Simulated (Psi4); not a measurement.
# MN15/4ZaPa-NR (density fitting, sweep point 3) run of AlH3OS (SMILES [OH][AlH][SH])

Aim: the energy of AlH3OS. 

The calculation is run with Psi4 1.11.

### Step 1. The system as given

AlH3OS: 6 atoms, total charge 0, spin state singlet. SMILES: `[OH][AlH][SH]`. The coordinates come from a PBE0-D4/def2-TZVP relaxation.

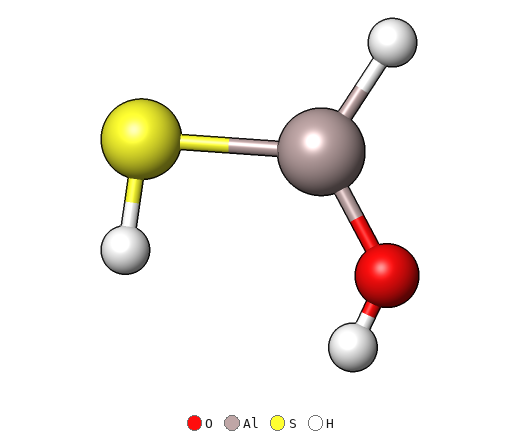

Viewed from a chosen angle; oxygen red, aluminium light grey, sulfur yellow, hydrogen white.

### Step 2. A single-point energy at MN15/4ZaPa-NR (density fitting, sweep point 3)

alh3os.py

```python
import psi4

psi4.set_memory('1600 MB')
psi4.set_num_threads(1)
psi4.core.set_output_file('run.log', False)

molecule = psi4.geometry("""
0 1
O     -2.09551730    -1.00363354    -1.67240762
Al     0.50474585     0.73850497    -1.04123909
S      2.32096163     0.72886737     2.66867123
H     -2.95628755    -2.08965915    -0.51721804
H      1.64160508     2.41204643    -3.20894393
H      0.66404976    -0.90706854     3.68364313
units au
symmetry c1
""")

options = {'basis': '4ZaPa-NR', 'puream': True, 'scf_type': 'df', 'dft_radial_points': 99, 'dft_spherical_points': 590}
psi4.set_options(options)

result = psi4.energy('MN15')
print('E =', round(result, 9))
```

The run is started by

```console
$ python alh3os.py
```

run.log:

```text
=> Loading Basis Set <=

    Name: 4ZAPA-NR
    Role: ORBITAL
    Keyword: BASIS

         ---------------------------------------------------------
                                   SCF
                              RKS Reference
                        1 Threads,   1525 MiB Core
         ---------------------------------------------------------

  ==> Geometry <==

    Molecular point group: c1
    Full point group: C1

    Geometry (in Bohr), charge = 0, multiplicity = 1:

       Center              X                  Y                   Z               Mass
    ------------   -----------------  -----------------  -----------------  -----------------
         O           -2.783603102550    -1.344616338174    -2.062750890208    15.994914619570
         AL          -0.183339952550     0.397522171826    -1.431582360208    26.981538530000
         S            1.632875827450     0.387884571826     2.278327959792    31.972071174400
         H           -3.644373352550    -2.430641948174    -0.907561310208     1.007825032230
         H            0.953519277450     2.071063631826    -3.599287200208     1.007825032230
         H           -0.024036042550    -1.248051338174     3.293299859792     1.007825032230

  Running in c1 symmetry.

  Rotational constants: A =      0.77369  B =      0.11791  C =      0.10232 [cm^-1]
  Rotational constants: A =  23194.55764  B =   3534.87122  C =   3067.39741 [MHz]
  Nuclear repulsion =  131.686377988683972

  Charge       = 0
  Multiplicity = 1
  Electrons    = 40
  Nalpha       = 20
  Nbeta        = 20

  ==> Algorithm <==

  SCF Algorithm Type is DF.
  DIIS enabled.
  MOM disabled.
  Fractional occupation disabled.
  Guess Type is SAD.
  Energy threshold   = 1.00e-06
  Density threshold  = 1.00e-06
  Integral threshold = 1.00e-12

  ==> Primary Basis <==

  Basis Set: 4ZAPA-NR
    Blend: 4ZAPA-NR
    Number of shells: 105
    Number of basis functions: 351
    Number of Cartesian functions: 428
    Spherical Harmonics?: true
    Max angular momentum: 4

  ==> DFT Potential <==

   => LibXC <=

    Version 7.1.2

   => Composite Functional: MN15 <=

   MN15 Hybrid Meta-GGA Exchange-Correlation Functional

    Deriv               =              1
    GGA                 =           TRUE
    Meta                =           TRUE

    Exchange Hybrid     =           TRUE
    MP2 Hybrid          =          FALSE

   => Exchange Functionals <=

    1.0000   XC_HYB_MGGA_X_MN15

   => Exact (HF) Exchange <=

    0.4400               HF

   => Correlation Functionals <=

    1.0000   XC_MGGA_C_MN15

   => LibXC Density Thresholds  <==

    XC_MGGA_C_MN15:  1.00E-15
    XC_HYB_MGGA_X_MN15:  1.00E-15

   => Molecular Quadrature <=

    Radial Scheme          =       TREUTLER
    Pruning Scheme         =           NONE
    Nuclear Scheme         =       TREUTLER

    Blocking Scheme        =         OCTREE
    BS radius alpha        =              1
    Pruning alpha          =              1
    Radial Points          =             99
    Spherical Points       =            590
    Total Points           =         339724
    Total Blocks           =           2520
    Max Points             =            256
    Max Functions          =            348
    Weights Tolerance      =       1.00E-15

   => Loading Basis Set <=

    Name: (4ZAPA-NR AUX)
    Role: JKFIT
    Keyword: DF_BASIS_SCF

  ==> Integral Setup <==

  DFHelper Memory: AOs need 0.950 GiB; user supplied 0.950 GiB.
  SCF_SUBTYPE=INCORE selected. In-core MEM_DF algorithm will be used.
  Using in-core AOs.

  ==> MemDFJK: Density-Fitted J/K Matrices <==

    J tasked:                   Yes
    K tasked:                   Yes
    wK tasked:                   No
    Memory [MiB]:               973
    Algorithm:                 Core
    Schwarz Cutoff:           1E-12
    Mask sparsity (%):       2.4675
    Fitting Condition:        1E-10

   => Auxiliary Basis Set <=

  Basis Set: (4ZAPA-NR AUX)
    Blend: AUG-CC-PV5Z-JKFIT
    Number of shells: 208
    Number of basis functions: 1012
    Number of Cartesian functions: 1500
    Spherical Harmonics?: true
    Max angular momentum: 6

  Cached 2.5% of DFT collocation blocks in 0.157 [GiB].

  Minimum eigenvalue in the overlap matrix is 6.7624618448E-06.
  Reciprocal condition number of the overlap matrix is 5.8410660562E-07.
    Using symmetric orthogonalization.

  ==> Pre-Iterations <==

  SCF Guess: Superposition of Atomic Densities via on-the-fly atomic UHF (no occupation information).

   -------------------------
    Irrep   Nso     Nmo
   -------------------------
     A        351     351
   -------------------------
    Total     351     351
   -------------------------

  ==> Iterations <==

                           Total Energy        Delta E     RMS |[F,P]|

   @DF-RKS iter SAD:  -716.78820486574705   -7.16788e+02   0.00000e+00
   @DF-RKS iter   1:  -717.26055261482736   -4.72348e-01   2.66641e-03 ADIIS/DIIS
   @DF-RKS iter   2:  -716.89630494786479    3.64248e-01   3.78807e-03 ADIIS/DIIS
   @DF-RKS iter   3:  -717.53776387132268   -6.41459e-01   5.85279e-04 ADIIS/DIIS
   @DF-RKS iter   4:  -717.55260851591822   -1.48446e-02   1.18548e-04 ADIIS/DIIS
   @DF-RKS iter   5:  -717.55323989326348   -6.31377e-04   3.12976e-05 DIIS
   @DF-RKS iter   6:  -717.55328671268023   -4.68194e-05   9.55332e-06 DIIS
   @DF-RKS iter   7:  -717.55329140781669   -4.69514e-06   2.03275e-06 DIIS
   @DF-RKS iter   8:  -717.55329163470128   -2.26885e-07   3.66882e-07 DIIS
  Energy and wave function converged.

  ==> Post-Iterations <==

   Electrons on quadrature grid:
      Ntotal   =   39.9999848212 ; deviation = -1.518e-05

    Orbital Energies [Eh]
    ---------------------

    Doubly Occupied:

       1A    -87.798736     2A    -55.300919     3A    -18.823250
       4A     -7.706629     5A     -5.900533     6A     -5.893294
       7A     -5.888388     8A     -4.070604     9A     -2.761438
      10A     -2.755491    11A     -2.753364    12A     -1.028368
      13A     -0.756945    14A     -0.563912    15A     -0.459470
      16A     -0.422878    17A     -0.392982    18A     -0.383698
      19A     -0.342690    20A     -0.314603

    Virtual:

      21A     -0.011220    22A     -0.003494    23A      0.019896
      24A      0.023640    25A      0.024966    26A      0.033533
      27A      0.043677    28A      0.047438    29A      0.058270
      30A      0.063939    31A      0.075364    32A      0.092624
      33A      0.097428    34A      0.101811    35A      0.108756
      36A      0.119573    37A      0.121963    38A      0.136944
      39A      0.137583    40A      0.148733    41A      0.160129
      42A      0.166798    43A      0.174069    44A      0.179349
      45A      0.182473    46A      0.201559    47A      0.217501
      48A      0.229188    49A      0.238049    50A      0.244576
      51A      0.246681    52A      0.251579    53A      0.266201
      54A      0.273065    55A      0.281903    56A      0.293082
      57A      0.305069    58A      0.330516    59A      0.333359
      60A      0.337713    61A      0.344634    62A      0.355918
      63A      0.369919    64A      0.372744    65A      0.381230
      66A      0.394570    67A      0.396336    68A      0.396808
      69A      0.410846    70A      0.427513    71A      0.442085
      72A      0.454246    73A      0.458618    74A      0.462387
      75A      0.490127    76A      0.499768    77A      0.503768
      78A      0.516769    79A      0.523055    80A      0.529466
      81A      0.545829    82A      0.553653    83A      0.575107
      84A      0.584277    85A      0.597514    86A      0.614801
      87A      0.618492    88A      0.625285    89A      0.634242
      90A      0.641788    91A      0.662508    92A      0.663027
      93A      0.665563    94A      0.697551    95A      0.714651
      96A      0.723137    97A      0.747036    98A      0.749364
      99A      0.767240   100A      0.781443   101A      0.788149
     102A      0.793090   103A      0.820049   104A      0.830671
     105A      0.845471   106A      0.859888   107A      0.893048
     108A      0.893084   109A      0.903189   110A      0.906266
     111A      0.923090   112A      0.937678   113A      0.938384
     114A      0.949961   115A      0.960557   116A      0.966921
     117A      0.984150   118A      0.994317   119A      1.000816
     120A      1.018491   121A      1.038156   122A      1.040163
     123A      1.078109   124A      1.092146   125A      1.105535
     126A      1.111870   127A      1.128686   128A      1.138324
     129A      1.160647   130A      1.174076   131A      1.197567
     132A      1.214399   133A      1.250412   134A      1.256633
     135A      1.258547   136A      1.265374   137A      1.276462
     138A      1.292509   139A      1.299391   140A      1.303359
     141A      1.344832   142A      1.363253   143A      1.368613
     144A      1.372735   145A      1.395012   146A      1.396794
     147A      1.448543   148A      1.458062   149A      1.471794
     150A      1.486130   151A      1.509644   152A      1.514375
     153A      1.558991   154A      1.570380   155A      1.578865
     156A      1.603828   157A      1.617117   158A      1.662199
     159A      1.673784   160A      1.679141   161A      1.717176
     162A      1.729869   163A      1.747726   164A      1.749734
     165A      1.780679   166A      1.845763   167A      1.895187
     168A      1.901897   169A      1.908007   170A      1.915981
     171A      1.940508   172A      1.976351   173A      1.982909
     174A      1.996901   175A      2.011139   176A      2.056385
     177A      2.057944   178A      2.071517   179A      2.095923
     180A      2.118277   181A      2.138676   182A      2.138984
     183A      2.179546   184A      2.205116   185A      2.249105
     186A      2.310882   187A      2.327249   188A      2.370666
     189A      2.401722   190A      2.460054   191A      2.505914
     192A      2.514500   193A      2.523173   194A      2.556436
     195A      2.578415   196A      2.635158   197A      2.653330
     198A      2.673835   199A      2.682372   200A      2.724505
     201A      2.761793   202A      2.778277   203A      2.789707
     204A      2.812544   205A      2.823326   206A      2.846533
     207A      2.847938   208A      2.899197   209A      2.919111
     210A      2.930527   211A      2.937818   212A      2.997233
     213A      3.032713   214A      3.036225   215A      3.067494
     216A      3.127846   217A      3.167579   218A      3.205335
     219A      3.232467   220A      3.261766   221A      3.269455
     222A      3.317778   223A      3.325806   224A      3.328543
     225A      3.394919   226A      3.400828   227A      3.407861
     228A      3.469451   229A      3.485812   230A      3.508673
     231A      3.550977   232A      3.559078   233A      3.574861
     234A      3.600824   235A      3.613447   236A      3.631483
     237A      3.706336   238A      3.803982   239A      3.805938
     240A      3.827470   241A      3.856806   242A      3.930943
     243A      3.983804   244A      4.012888   245A      4.074803
     246A      4.087235   247A      4.114198   248A      4.166788
     249A      4.240648   250A      4.288200   251A      4.312350
     252A      4.335142   253A      4.367398   254A      4.455926
     255A      4.466304   256A      4.586789   257A      4.655201
     258A      4.669264   259A      4.833139   260A      4.861188
     261A      5.008049   262A      5.065211   263A      5.094022
     264A      5.171751   265A      5.533402   266A      5.545538
     267A      5.548985   268A      5.622099   269A      5.655868
     270A      5.732700   271A      5.745694   272A      5.758883
     273A      5.899575   274A      5.999451   275A      6.023895
     276A      6.036842   277A      6.074328   278A      6.099203
     279A      6.194233   280A      6.366197   281A      6.452766
     282A      6.462552   283A      6.546159   284A      6.546809
     285A      6.704178   286A      7.036821   287A      7.309468
     288A      7.457525   289A      7.496605   290A      7.599027
     291A      7.645269   292A      7.673140   293A      7.833496
     294A      7.926808   295A      7.976314   296A      7.996125
     297A      8.058975   298A      8.076988   299A      8.079280
     300A      8.092217   301A      8.141257   302A      8.153777
     303A      8.171943   304A      8.218103   305A      8.281486
     306A      8.327133   307A      8.345416   308A      8.368972
     309A      8.370915   310A      8.557154   311A      8.638884
     312A      8.691295   313A      8.724050   314A      8.776919
     315A      8.840446   316A      8.911514   317A      8.939941
     318A      8.944658   319A      8.978562   320A      9.007457
     321A      9.120674   322A      9.122456   323A      9.202887
     324A      9.273499   325A      9.546892   326A     10.025178
     327A     10.098042   328A     10.115187   329A     10.383242
     330A     10.428490   331A     10.626281   332A     10.939612
     333A     10.960550   334A     10.965551   335A     11.026536
     336A     11.111796   337A     11.129578   338A     11.177897
     339A     11.402014   340A     11.573498   341A     11.715548
     342A     11.822521   343A     12.603143   344A     12.747300
     345A     13.531421   346A     13.876022   347A     14.002973
     348A     16.267348   349A     24.319606   350A     26.379465
     351A     41.842878

    Final Occupation by Irrep:
              A
    DOCC [    20 ]
    NA   [    20 ]
    NB   [    20 ]

  @DF-RKS Final Energy:  -717.55329163470128

   => Energetics <=

    Nuclear Repulsion Energy =            131.6863779886839723
    One-Electron Energy =               -1255.5083934896322262
    Two-Electron Energy =                 437.0401491285620068
    DFT Exchange-Correlation Energy =     -30.7714252623150593
    Empirical Dispersion Energy =           0.0000000000000000
    VV10 Nonlocal Energy =                  0.0000000000000000
    Total Energy =                       -717.5532916347012815

Computation Completed

Properties will be evaluated at   0.000000,   0.000000,   0.000000 [a0]

Properties computed using the SCF density matrix

 Multipole Moments:

 ------------------------------------------------------------------------------------
     Multipole            Electronic (a.u.)      Nuclear  (a.u.)        Total (a.u.)
 ------------------------------------------------------------------------------------

 L = 1.  Multiply by 2.5417464519 to convert [e a0] to [Debye]
 Dipole X            :          0.8555394           -1.2411211           -0.3855817
 Dipole Y            :          0.5835323           -0.9906190           -0.4070867
 Dipole Z            :          0.1832080            0.1271209            0.3103289
 Magnitude           :                                                    0.6408563

 ------------------------------------------------------------------------------------

	total time  =        136 seconds =       2.27 minutes
```

On the terminal:

```text
E = -717.553291635
```

It took 2.3 min on 1 thread of Intel Xeon Platinum 8488C (Sapphire Rapids), shared host; peak memory 1.4 GiB.

### Step 3. What came out

At MN15/4ZaPa-NR (density fitting, sweep point 3):

| quantity | value |
| --- | --- |
| total energy | -717.55329 Eh |
| dipole moment | 1.63 D |
| HOMO energy | -8.56 eV |
| LUMO energy | -0.31 eV |
| HOMO–LUMO gap | 8.26 eV |
